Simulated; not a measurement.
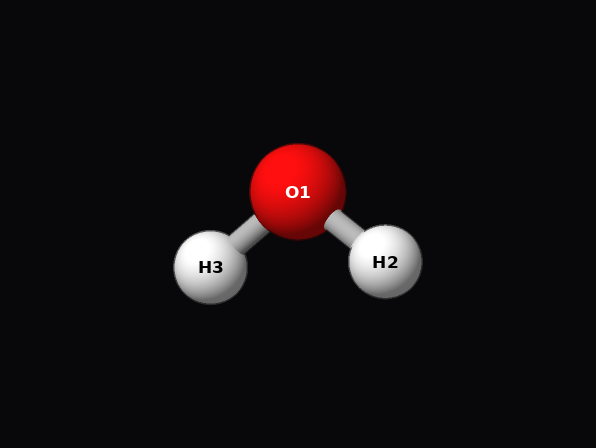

The questions are on Mulliken charges. Computed geometry: PBE0-D4/def2-TZVP optimisation. Properties computed with RKS PBE0-D4/def2-TZVP.

List the Mulliken charges.

```tsv
atom	value (e)
O1	−0.65
H2	0.32
H3	0.32
```

Mulliken values depend strongly on the basis set and can even reverse the polarity of a bond.

The PBE0-D4/def2-TZVP relaxation behind this (3 atoms in its input) took 0.55 s (wall time) on 4 threads of Arm Neoverse V1. The host was shared, and the program was a development build.
